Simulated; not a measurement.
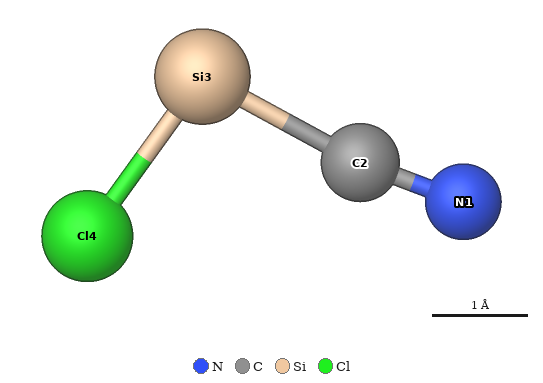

Fig. 1: The input geometry (ball-and-stick view, seen on its broad side; atoms are numbered from 1 in the order of the input). Bond lengths as drawn: Cl–Si 2.08 Å, C–N 1.16 Å and C–Si 1.90 Å.

**Run report: CClNSi, single-point calculation**

CClNSi, computed with CAM-B3LYP/def2-SVP, RKS.

The geometry was optimised with PBE0/def2-SVP.

## Input file
```yaml
crystal:
  periodic: [false, false, false]
  atoms:
    - symbol: N
      position_ang: [1.141183, -1.317606, 1.506585]
    - symbol: C
      position_ang: [0.635476, -0.754152, 0.623011]
    - symbol: Si
      position_ang: [0.037208, 0.283822, -0.850049]
    - symbol: Cl
      position_ang: [-1.905167, -0.459564, -0.898147]
basis:
  gaussian: {orbitals: def2-SVP}
hamiltonian: {xc: {name: CAM-B3LYP}}
```

Run on 1 thread of Arm Neoverse V2, 24 GiB of memory available, shared host.

Run as:
```bash
dft run molecule.yaml --threads 1 --pin off --max-ram 3480MiB --events-out events.jsonl --progress --plain --runs-dir runs
```

## What the program printed
```
Functional definition: CAM-B3LYP
  name "CAM-B3LYP"
  parameter alpha = 0.19
  parameter beta = 0.46
  parameter omega = 0.33/bohr
  parameter ac = 0.81
  exchange = (1 - alpha - beta)*b88_x + beta*b88_x_sr(omega) + alpha*exact_x + beta*exact_x_lr(omega)
  correlation = (1 - ac)*vwn5_c + ac*lyp_c
614 factors; integrals over basis functions are off by at most 9.1e-4 eV
198 factors; integrals over basis functions are off by at most 1.3e-5 eV
mean field evaluation 1: about -22913.6339 eV, gradient 3.8e1 eV
mean field evaluation 2: about -22909.0584 eV, gradient 5.9e1 eV
mean field evaluation 4: about -22917.3775 eV, gradient 2.4e0 eV
mean field evaluation 8: about -22917.4651 eV, gradient 1.2e-1 eV
mean field evaluation 16: about -22917.4651 eV, gradient 5.1e-5 eV
mean field -22917.46511904 eV, -842.2013091091 hartree, gradient 5.1e-5 eV, S^2 0.000000; 0 other end points of the search recorded, 0 dependent functions left out
reference -22917.46521356 eV, -842.2013125826 hartree; 22, 22 occupied and 42, 42 virtual orbitals, 614 factors
Total energy: -22917.46521356 eV, -842.2013125826 hartree
```

## Summary

| quantity | value |
| --- | --- |
| outcome | converged |
| total energy | −842.201313 hartree |
| basis functions | 64 |
| SCF solution under orbital rotations | stable |
| wall time | 1.6 s |
| peak memory | 0.11 GiB |
